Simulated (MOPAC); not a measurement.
# CH8SiSn (SMILES C[SiH2][SnH3]) at PM6

What is the vertical ionisation energy of CH8SiSn at PM6? 

The calculation is run with MOPAC 23.2.5.

10 further runs of the same task are left out: 10 set aside as unsound or not needed.

## 1. Starting point

CH8SiSn has 11 atoms, charge 0, and is taken as a singlet. SMILES: `C[SiH2][SnH3]`. The shape was relaxed beforehand at PM6.

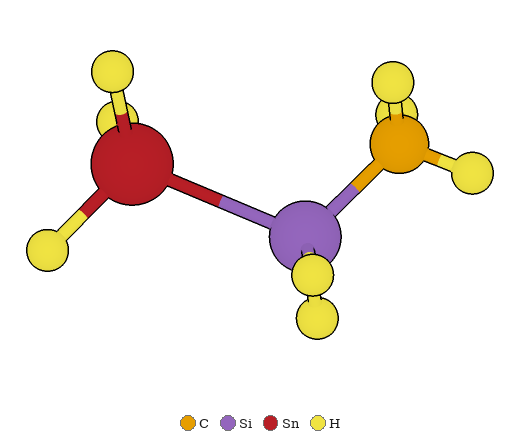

Viewed from a chosen angle; carbon amber, silicon purple, tin red, hydrogen yellow.

## 2. The harmonic vibrations at PM6

File mol.mop:

```
PM6 THERMO FORCE AUX(PRECISION=9) THREADS=1
CH8SiSn

C     -1.002303 +1     1.429611 +1    -0.498894 +1
Si    -0.476531 +1    -0.334449 +1    -0.782693 +1
Sn     1.265762 +1    -1.101914 +1     1.037559 +1
H     -1.728323 +1     1.770410 +1    -1.255046 +1
H     -0.155155 +1     2.132653 +1    -0.539203 +1
H     -1.482090 +1     1.572751 +1     0.482338 +1
H      0.148092 +1    -0.478645 +1    -2.123800 +1
H     -1.652847 +1    -1.241066 +1    -0.721311 +1
H      0.592864 +1    -1.009741 +1     2.601437 +1
H      2.661671 +1    -0.123768 +1     0.995628 +1
H      1.732773 +1    -2.716403 +1     0.748755 +1
```

The run is started by

```console
$ mopac mol.mop
```

mol.out:

```text
MOPAC v23.2.5
PM6 CALCULATION RESULTS
[...]
           Empirical Formula: C H8 Si Sn  =    11 atoms
      MOLECULAR POINT GROUP   :   Cs
[...]
 DIPOLE           X         Y         Z       TOTAL
 POINT-CHG.     0.653    -0.122    -0.000     0.664
 HYBRID        -1.286     0.252     0.000     1.310
 SUM           -0.633     0.130     0.000     0.646
          GRADIENT NORM =   0.04094
[...]
         ENERGY IS NOT MEANINGFULL. ZERO POINT ENERGY PRINTED
[...]
 FREQUENCY           -45.83         Sn 3 -- H 11         +19.6% (-99.9%)      0.0%
[...]
 FREQUENCY           117.95         C  1 -- H  4         +33.6% (446.7%)      0.0%
[...]
 FREQUENCY          2410.55         Sn 3 -- H 11         +69.7% ( 83.5%)     99.9%
[...]
 FREQUENCY          2678.85         C  1 -- H  4         +67.4% ( 84.5%)     99.4%
[...]
 FREQUENCY          2681.99         C  1 -- H  5         +49.2% ( 72.2%)     97.4%
[...]
 FREQUENCY          2764.47         C  1 -- H  6         +34.5% ( 56.6%)     96.2%
[...]
   TEMP. (K)   PARTITION FUNCTION   H.O.F.    ENTHALPY  HEAT CAPACITY ENTROPY
                                   KCAL/MOL   CAL/MOLE    CAL/K/MOL  CAL/K/MOL
 298.00  VIB.     0.6368D+02                  2790.0763    19.1296    17.6173
         ROT.     0.1599D+06                   888.2803     2.9808    26.7922
         INT.     0.1018D+08                  3678.3566    22.1104    44.4095
         TRA.     0.2084D+28                  1480.4672     4.9680    41.2417
         TOT.                       28.478    5158.8238    27.0784    85.6512
 200.00  VIB.     0.1377D+02                  1223.7641    12.6521    11.3298
         ROT.     0.8792D+05                   596.1613     2.9808    25.6035
[...]
           FORCE CONSTANT IN CARTESIAN COORDINATES (Millidynes/A)
    ATOM   CHEMICAL       X               Y               Z
   NUMBER   SYMBOL  FORCE CONSTANT  FORCE CONSTANT  FORCE CONSTANT
      1       C        5.688009        5.631344        5.665024
      2      Si        4.955815        3.645215        4.229694
      3      Sn        4.704048        3.675314        4.917615
      4       H        0.988518        3.541293        0.491881
      5       H        1.015144        1.252647        2.775087
      6       H        1.015204        1.252700        2.774974
      7       H        0.580125        0.767278        1.749420
      8       H        0.580091        0.767243        1.749488
      9       H        0.499604        0.977245        2.324739
     10       H        0.499562        0.977193        2.324833
[...]
 * JOB ENDED NORMALLY *
[...]
```

Run time: 0.12 s. Hardware: 1 thread of Intel Xeon 6975P-C (Granite Rapids), shared host.

## 3. The doublet cation: the energy at PM6

File job.mop:

```
PM6 UHF CHARGE=1 DOUBLET DISP 1SCF AUX(PRECISION=9) THREADS=1
PM6 energy

C -1.002303 1 1.429611 1 -0.498894 1
Si -0.476531 1 -0.334449 1 -0.782693 1
Sn 1.265762 1 -1.101914 1 1.037559 1
H -1.728323 1 1.770410 1 -1.255046 1
H -0.155155 1 2.132653 1 -0.539203 1
H -1.482090 1 1.572751 1 0.482338 1
H 0.148092 1 -0.478645 1 -2.123800 1
H -1.652847 1 -1.241066 1 -0.721311 1
H 0.592864 1 -1.009741 1 2.601437 1
H 2.661671 1 -0.123768 1 0.995628 1
H 1.732773 1 -2.716403 1 0.748755 1
```

The run is started by

```console
$ mopac job.mop
```

job.out:

```text
MOPAC v23.2.5
PM6 CALCULATION RESULTS
[...]
           Empirical Formula: C H8 Si Sn  =    11 atoms
      MOLECULAR POINT GROUP   :   Cs
[...]
     SCF FIELD WAS ACHIEVED
[...]
                              SUM =        234.16915 KCAL/MOL = FINAL HEAT OF FORMATION
          TOTAL ENERGY            =       -368.10686 EV
          ELECTRONIC ENERGY       =      -1214.73093 EV
          CORE-CORE REPULSION     =        846.62407 EV
          COSMO AREA              =        140.34 SQUARE ANGSTROMS
          COSMO VOLUME            =        136.58 CUBIC ANGSTROMS
          IONIZATION POTENTIAL    =         14.368758 EV
          ALPHA SOMO LUMO (EV)    =        -14.369 -4.736
          BETA  SOMO LUMO (EV)    =        -15.390 -8.812
          NO. OF ALPHA ELECTRONS  =         10
          NO. OF BETA  ELECTRONS  =          9
          MOLECULAR WEIGHT        =        166.8497         POINT GROUP:  Cs
[...]
                             CARTESIAN COORDINATES
   1    C       -1.002303000     1.429611000    -0.498894000
   2   Si       -0.476531000    -0.334449000    -0.782693000
   3   Sn        1.265762000    -1.101914000     1.037559000
   4    H       -1.728323000     1.770410000    -1.255046000
   5    H       -0.155155000     2.132653000    -0.539203000
   6    H       -1.482090000     1.572751000     0.482338000
   7    H        0.148092000    -0.478645000    -2.123800000
   8    H       -1.652847000    -1.241066000    -0.721311000
   9    H        0.592864000    -1.009741000     2.601437000
  10    H        2.661671000    -0.123768000     0.995628000
  11    H        1.732773000    -2.716403000     0.748755000
           Empirical Formula: C H8 Si Sn  =    11 atoms
[...]
              NET ATOMIC CHARGES AND DIPOLE CONTRIBUTIONS
  ATOM NO.   TYPE          CHARGE      No. of ELECS.   s-Pop       p-Pop       d-Pop
    1          C          -0.837940        4.8379     1.09228     3.74566
    2         Si           0.636007        3.3640     1.22366     1.64424     0.49609
    3         Sn           0.325938        3.6741     1.36883     2.30523
    4          H           0.247733        0.7523     0.75227
    5          H           0.221514        0.7785     0.77849
    6          H           0.221646        0.7784     0.77835
    7          H           0.019314        0.9807     0.98069
    8          H           0.019302        0.9807     0.98070
    9          H           0.047972        0.9520     0.95203
   10          H           0.047971        0.9520     0.95203
   11          H           0.050544        0.9495     0.94946
 DIPOLE           X         Y         Z       TOTAL
 POINT-CHG.    -1.805     0.013    -2.311     2.932
 HYBRID         0.079     1.029     0.661     1.226
 SUM           -1.726     1.042    -1.650     2.605
[...]
                    (S**2)  =    0.752640
[...]
 * JOB ENDED NORMALLY *
[...]
```

Wall time 0.04 s (1 thread of Intel Xeon 6975P-C (Granite Rapids), shared host).

## 4. Results

Level: PM6.

| quantity | value |
| --- | --- |
| run 2, PM6: heat of formation | 28.5 kcal/mol |
| run 2, PM6: lowest harmonic wavenumber | 46i cm⁻¹ (imaginary) |
| run 2, PM6: highest harmonic wavenumber | 2764 cm⁻¹ |
| doublet cation: total energy | -13.52768 Eh |
| doublet cation: HOMO energy (over α and β) | -14.37 eV |
| doublet cation: LUMO energy (over α and β) | -8.81 eV |
| doublet cation: heat of formation | 234.2 kcal/mol |
| doublet cation: ⟨S²⟩ | 0.753 |
| vertical ionisation energy (to the doublet cation) | 8.920 eV |

What this shows: The vertical ionisation energy comes to 8.92 eV (861 kJ/mol). 1 mode is imaginary (lowest 46i cm⁻¹): a first-order saddle point.
